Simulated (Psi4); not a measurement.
# B2H6: SCAN/6-31G(d) (Coulomb fitting set, spherical functions, sweep point 1)

Aim: the vertical ionisation energy of B2H6 at SCAN/6-31G* (Coulomb fitting set, spherical functions, sweep point 1), from 2 runs. Input form: a Python script.

The results are computed with Psi4 1.11.

2 further runs of the same task are left out: 2 that didn't finish.

**1. The molecule**

The species is B2H6 (8 atoms), meant as a singlet with charge 0. The coordinates come from a GFN2-xTB relaxation.

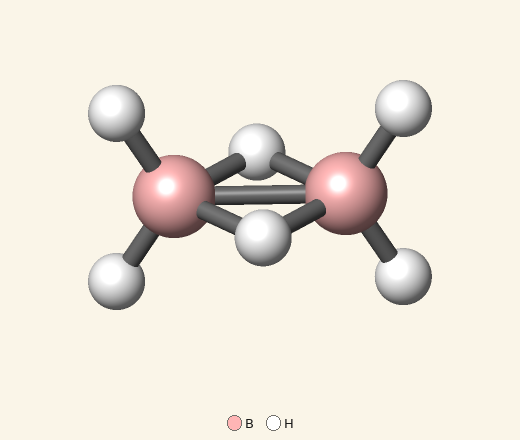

Viewed from a chosen angle; boron pink, hydrogen white.

**2. The energy at SCAN/6-31G(d) (Coulomb fitting set, spherical functions, sweep point 1)**

File job.py:

```python
import psi4

psi4.set_memory(1600000000)
psi4.set_num_threads(1)
psi4.set_output_file('output.dat', False)

molecule = psi4.geometry("""
B      0.512330    -0.651880     0.361590
H      1.348300    -1.184480    -0.267850
H      0.361730    -0.994490     1.474260
H      0.629670     0.651070     0.285640
B     -0.512660     0.652050    -0.361420
H     -1.347930     1.185240     0.267880
H     -0.360500     0.994270    -1.473760
H     -0.630940    -0.651780    -0.286340
symmetry c1
""")

psi4.set_options({
    'basis': '6-31G*',
    'reference': 'rks',
    'puream': True,
    'scf_type': 'df',
    'dft_radial_points': 99,
    'dft_spherical_points': 590,
    'df_basis_scf': 'def2-universal-jfit',
})

e_tot = psi4.energy('scan')
print(f'total energy {e_tot:.8f} hartree = {e_tot * 27.211386:.5f} eV')
```

Started as:

```
$ python job.py
```

output.dat:

```text
[...]
  Running in c1 symmetry.
[...]
  Nuclear repulsion =   31.952011159395475
[...]
  Multiplicity = 1
[...]
  Nalpha       = 8
  Nbeta        = 8
[...]
    Number of basis functions: 40
[...]
   @DF-RKS iter   1:   -53.14355539157769   -3.99552e-01   8.66901e-03 DIIS/ADIIS
[...]
   @DF-RKS iter   7:   -53.23346969644766   -8.04690e-10   3.84122e-07 DIIS
[...]
    Orbital Energies [Eh]
    ---------------------
    Doubly Occupied:
       1A     -6.639355     2A     -6.639193     3A     -0.632996
       4A     -0.435808     5A     -0.394680     6A     -0.355017
       7A     -0.351702     8A     -0.298612
[...]
  @DF-RKS Final Energy:   -53.23346969644766
   => Energetics <=
    Nuclear Repulsion Energy =             31.9520111593954752
    One-Electron Energy =                -132.0623704992860894
    Two-Electron Energy =                  57.1991973336963397
    DFT Exchange-Correlation Energy =     -10.3223076902533908
    Empirical Dispersion Energy =           0.0000000000000000
    VV10 Nonlocal Energy =                  0.0000000000000000
    Total Energy =                        -53.2334696964476564
[...]
 Multipole Moments:
 ------------------------------------------------------------------------------------
     Multipole            Electronic (a.u.)      Nuclear  (a.u.)        Total (a.u.)
 ------------------------------------------------------------------------------------
 L = 1.  Multiply by 2.5417464519 to convert [e a0] to [Debye]
 Dipole X            :         -0.0012234            0.0010612           -0.0001621
 Dipole Y            :          0.0006671           -0.0005467            0.0001204
 Dipole Z            :          0.0006358           -0.0005467            0.0000891
 Magnitude           :                                                    0.0002207
[...]
```

The script printed:

```text
total energy -53.23346970 hartree = -1448.55649 eV
```

Run time: 18 s. Hardware: 1 thread of Intel Xeon Platinum 8259CL at 2.50GHz (Skylake/Cascade Lake), shared host; peak memory 0.87 GiB.

**3. The doublet cation, same level**

File run.py:

```python
import psi4

psi4.set_memory(1600000000)
psi4.set_num_threads(1)
psi4.set_output_file('output.dat', False)

mol = psi4.geometry("""
1 2
B      0.512330    -0.651880     0.361590
H      1.348300    -1.184480    -0.267850
H      0.361730    -0.994490     1.474260
H      0.629670     0.651070     0.285640
B     -0.512660     0.652050    -0.361420
H     -1.347930     1.185240     0.267880
H     -0.360500     0.994270    -1.473760
H     -0.630940    -0.651780    -0.286340
symmetry c1
""")

options = {'reference': 'uks', 'puream': True, 'scf_type': 'df', 'dft_radial_points': 99, 'dft_spherical_points': 590, 'df_basis_scf': 'def2-universal-jfit', 'maxiter': 150}
psi4.set_options(options)

e_tot, wfn = psi4.energy('scan/6-31G*', return_wfn=True)
print(f'scan/6-31G* energy: {e_tot:.10f} Eh')
```

Started as:

```
$ python run.py
```

output.dat:

```text
[...]
  Running in c1 symmetry.
[...]
  Nuclear repulsion =   31.952011159395475
[...]
  Multiplicity = 2
[...]
  Nalpha       = 8
  Nbeta        = 7
[...]
    Number of basis functions: 40
[...]
   @DF-UKS iter   1:   -52.77853374399365   -3.45305e-02   5.16852e-03 ADIIS/DIIS
[...]
   @DF-UKS iter   9:   -52.80865823883652   -7.13530e-09   2.96413e-07 DIIS
[...]
   @S^2 Observed:                7.559759623E-01
[...]
    Orbital Energies [Eh]
    ---------------------
    Alpha Occupied:
       1A     -6.933365     2A     -6.933146     3A     -0.909948
       4A     -0.731895     5A     -0.654863     6A     -0.654424
       7A     -0.644110     8A     -0.606257
    Alpha Virtual:
       9A     -0.320500    10A     -0.161423    11A     -0.137467
      12A     -0.135572    13A     -0.049267    14A     -0.041814
      15A     -0.038239    16A      0.026016    17A      0.114374
      18A      0.128637    19A      0.143049    20A      0.174780
      21A      0.239608    22A      0.417639    23A      0.425253
      24A      0.482613    25A      0.601333    26A      0.608684
[...]
  @DF-UKS Final Energy:   -52.80865823883652
   => Energetics <=
    Nuclear Repulsion Energy =             31.9520111593954752
    One-Electron Energy =                -127.5309356517148984
    Two-Electron Energy =                  52.7340238718433199
    DFT Exchange-Correlation Energy =      -9.9637576183604128
    Empirical Dispersion Energy =           0.0000000000000000
    VV10 Nonlocal Energy =                  0.0000000000000000
    Total Energy =                        -52.8086582388365215
[...]
 Multipole Moments:
 ------------------------------------------------------------------------------------
     Multipole            Electronic (a.u.)      Nuclear  (a.u.)        Total (a.u.)
 ------------------------------------------------------------------------------------
 L = 1.  Multiply by 2.5417464519 to convert [e a0] to [Debye]
 Dipole X            :         -0.0000587            0.0010612            0.0010025
 Dipole Y            :         -0.0004690           -0.0005467           -0.0010157
 Dipole Z            :          0.0010617           -0.0005467            0.0005150
 Magnitude           :                                                    0.0015172
[...]
```

The script printed:

```text
scan/6-31G* energy: -52.8086582388 Eh
```

Wall time 32 s (1 thread of Intel Xeon Platinum 8259CL at 2.50GHz (Skylake/Cascade Lake), shared host); peak memory 0.87 GiB.

**4. Results**

At SCAN/6-31G* (Coulomb fitting set, spherical functions, sweep point 1):

| quantity | value |
| --- | --- |
| singlet B2H6: total energy | -53.23347 Eh |
| singlet B2H6: dipole moment | 0.00 D |
| singlet B2H6: HOMO energy | -8.13 eV |
| singlet B2H6: LUMO energy | -1.57 eV |
| singlet B2H6: HOMO–LUMO gap | 6.56 eV |
| doublet cation: total energy | -52.80866 Eh |
| doublet cation: HOMO energy (highest over α and β) | -16.50 eV |
| doublet cation: LUMO energy (lowest over α and β) | -14.99 eV |
| doublet cation: ⟨S²⟩ | 0.756 |
| vertical ionisation energy (to the doublet cation) | 11.560 eV |

Removing an electron at fixed nuclei costs 11.56 eV (1115 kJ/mol). −ε(HOMO) before ionisation, 8.13 eV, is 3.43 eV below this ionisation energy.
